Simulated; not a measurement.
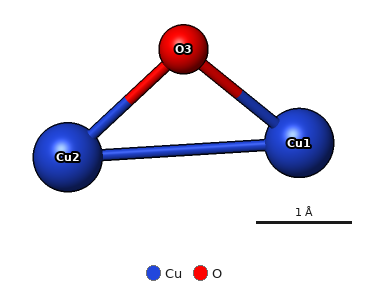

Figure 1. The input geometry of the first run (ball-and-stick view, seen at a tilt; atoms are numbered from 1 in the order of the input). Sticks mark near contacts.

## Two runs on Cu2O

System: Cu2O, multiplicity 3.
Method of the first run: UKS r2SCAN-D4/def2-TZVP.

The geometry: r2SCAN-D4/def2-TZVP start. Text and figures count atoms from 1; the logs count them from 0 in places.

## Input, the first run
```yaml
crystal:
  periodic: [false, false, false]
  atoms:
    - {symbol: Cu, position_ang: [-0.025513, -1.295827, -0.016426]}
    - {symbol: Cu, position_ang: [-0.774367, 1.039229, 0.020766]}
    - {symbol: O, position_ang: [0.799889, 0.256589, -0.004339]}
basis:
  gaussian: {orbitals: def2-TZVP}
magnetization: {spin_polarized: true, initial_magnetization: 2}
hamiltonian: {xc: r2scan, dispersion: d4}
scf: {lower_state_search: "off"}
output: {orbitals: {seedname: orbitals}}
relax: {f_tol: 0.02, max_steps: 100}
```

Command:
```bash
dft run in.yaml --threads 2 --pin off --events-out ev --progress --plain --max-ram 4352MiB
```

Hardware: 2 threads of Arm Neoverse V1, 23 GiB of memory available, shared host.

## Output, shortened to warnings, some set-up lines, iterations and results (the first run)
```
[...]
mean field evaluation 1: about -91315.1257 eV, gradient 5.6e1 eV
mean field evaluation 2: about -91141.8558 eV, gradient 1.5e2 eV
mean field evaluation 4: about -91321.2567 eV, gradient 5.0e1 eV
mean field evaluation 8: about -91326.3371 eV, gradient 2.2e0 eV
mean field evaluation 16: about -91326.3007 eV, gradient 1.3e-2 eV
relax step   1: F+E_penalty+E_count = -91326.31293946 eV  Δ(F+E_penalty+E_count) = +0.000e0 eV  max|allowed force component| = 1.031e0 eV/Å  Δτ_max = 0.0000 Å  (26 SCF iters, …
mean field evaluation 32: about -91326.3187 eV, gradient 6.8e-2 eV
relax step   2: F+E_penalty+E_count = -91326.33097761 eV  Δ(F+E_penalty+E_count) = -1.804e-2 eV  max|allowed force component| = 6.920e-1 eV/Å  Δτ_max = 0.0106 Å  (29 SCF …
relax step   3: F+E_penalty+E_count = -91326.34724622 eV  Δ(F+E_penalty+E_count) = -1.627e-2 eV  max|allowed force component| = 9.658e-2 eV/Å  Δτ_max = 0.0258 Å  (28 SCF …
relax step   4: F+E_penalty+E_count = -91326.34971380 eV  Δ(F+E_penalty+E_count) = -2.468e-3 eV  max|allowed force component| = 1.815e-2 eV/Å  Δτ_max = 0.0189 Å  (29 SCF …
Total energy: -91326.34973755 eV, -3356.1814496317 hartree
Atom 0 at    -0.054336    -1.294065    -0.016128 Å, force    -0.005240     0.018155     0.000284 eV/Å
Atom 1 at    -0.796788     1.021029     0.020746 Å, force     0.006296    -0.017816    -0.000289 eV/Å
Atom 2 at     0.851133     0.273027    -0.004617 Å, force    -0.001056    -0.000339     0.000006 eV/Å
Dipole moment:    -0.387474    -0.124297     0.002102 e Å
Checks for a lower state left out: stability, starts, cluster_reference, orbital_swaps, neighbouring_geometries, increment
```

For the second run the input was changed thus:
```diff
-magnetization: {spin_polarized: true, initial_magnetization: 2}
+total_charge: 1
+magnetization: {spin_polarized: true, initial_magnetization: 1}
```

Predict how the results change.

The total energies belong to different systems, so their difference says nothing on which is more stable or more accurate. The HOMO goes from −4.44 to −11.12 eV. The LUMO goes from −4.78 to −10.27 eV. Where the LUMO lies below the HOMO, the two belong to different spins, or the levels aren't filled from the bottom. On the same kind of shared host the second run took about 1.9 times as long.

## Output, shortened to warnings, some set-up lines, iterations and results (the second run)
```
[...]
mean field evaluation 1: about -91290.1915 eV, gradient 1.2e2 eV
mean field evaluation 2: about -90447.3496 eV, gradient 5.9e2 eV
mean field evaluation 4: about -91290.6873 eV, gradient 9.8e1 eV
mean field evaluation 8: about -91319.4269 eV, gradient 6.5e0 eV
mean field evaluation 16: about -91319.4676 eV, gradient 4.2e-3 eV
relax step   1: F+E_penalty+E_count = -91319.47880384 eV  Δ(F+E_penalty+E_count) = +0.000e0 eV  max|allowed force component| = 7.731e-1 eV/Å  Δτ_max = 0.0000 Å  (24 SCF …
mean field evaluation 32: about -91319.5085 eV, gradient 7.4e-4 eV
relax step   2: F+E_penalty+E_count = -91319.51970475 eV  Δ(F+E_penalty+E_count) = -4.090e-2 eV  max|allowed force component| = 5.007e-1 eV/Å  Δτ_max = 0.0341 Å  (26 SCF …
relax step   3: F+E_penalty+E_count = -91319.60371948 eV  Δ(F+E_penalty+E_count) = -8.401e-2 eV  max|allowed force component| = 3.400e-1 eV/Å  Δτ_max = 0.1175 Å  (33 SCF …
relax step   4: F+E_penalty+E_count = -91319.67590796 eV  Δ(F+E_penalty+E_count) = -7.219e-2 eV  max|allowed force component| = 2.361e-1 eV/Å  Δτ_max = 0.1950 Å  (28 SCF …
relax step   5: F+E_penalty+E_count = -91319.67205586 eV  Δ(F+E_penalty+E_count) = +3.852e-3 eV  max|allowed force component| = 5.158e-1 eV/Å  Δτ_max = 0.1128 Å  (32 SCF …
mean field evaluation 64: about -91319.7230 eV, gradient 1.1e-1 eV
relax step   6: F+E_penalty+E_count = -91319.68567844 eV  Δ(F+E_penalty+E_count) = -9.770e-3 eV  max|allowed force component| = 1.089e-1 eV/Å  Δτ_max = 0.0564 Å  (25 SCF …
relax step   7: F+E_penalty+E_count = -91319.68903378 eV  Δ(F+E_penalty+E_count) = -3.355e-3 eV  max|allowed force component| = 3.188e-3 eV/Å  Δτ_max = 0.0572 Å  (25 SCF …
Total energy: -91319.68905204 eV, -3355.9366739539 hartree
Atom 0 at     0.273562    -1.610342    -0.023329 Å, force     0.002354    -0.001858    -0.000046 eV/Å
Atom 1 at    -0.714000     1.469048     0.025719 Å, force     0.000834     0.002881     0.000029 eV/Å
Atom 2 at     0.440447     0.141285    -0.002389 Å, force    -0.003188    -0.001023     0.000017 eV/Å
Dipole moment:    -0.446350    -0.143183     0.002421 e Å
Checks for a lower state left out: stability, starts, cluster_reference, orbital_swaps, neighbouring_geometries, increment
```

## The two runs side by side

| quantity | the first run | the second run |
| --- | --- | --- |
| outcome | converged | converged |
| total energy (hartree) | −3356.181450 | −3355.936674 |
| HOMO (eV) | −4.44 | −11.12 |
| LUMO (eV) | −4.78 | −10.27 |
| dipole moment (D) | 1.95 | – |
| ⟨S²⟩ | 2.019 | 0.760 |
| largest force (eV/Å) | 0.019 | 0.003 |
| basis functions | 121 | 121 |
| wall time (shared host) | 20 s | 37 s |
